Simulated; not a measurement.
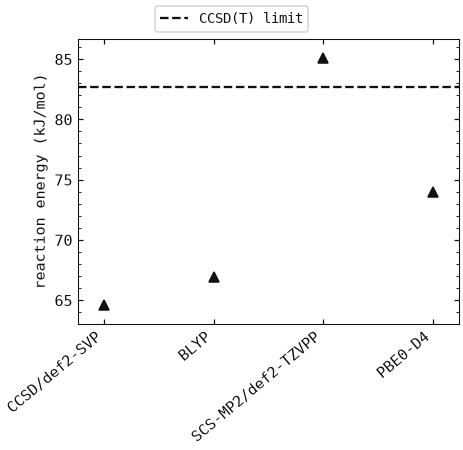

Electronic reaction energy of GaSiH₅SO ([SiH3][O][GaH][SH]) + H₂ ([H][H]) → SiH₄ ([SiH4]) + GaH₃SO ([OH][GaH][SH]) (SMILES in brackets) at several levels (functionals in def2-TZVPP unless a basis is named), isolated molecules at PBE0-D4 triple-zeta geometries, minima by their frequencies, no zero-point or thermal terms. The line is frozen-core CCSD(T) at the basis limit (MP2 extrapolated from triple and quadruple zeta, plus CCSD(T) less MP2 in a smaller set). No dispersion term is added to BLYP. The distance of CCSD/def2-SVP and SCS-MP2/def2-TZVPP to the limit includes basis error.

### What range do the values span, the line included?

From 64.6 kJ/mol (CCSD/def2-SVP) to 85.1 kJ/mol (SCS-MP2/def2-TZVPP).

### Give the values.

```csv
level,kJ/mol,less CCSD(T) limit
CCSD/def2-SVP,64.6,−18.1
BLYP,66.9,−15.8
SCS-MP2/def2-TZVPP,85.1,2.4
PBE0-D4,73.9,−8.8
CCSD(T) limit,82.7,0.0
```

Caveats: no scalar relativity up to krypton; outer-core shells are correlated without core-valence functions, which makes the correlated values less sure; one conformer of each flexible molecule.
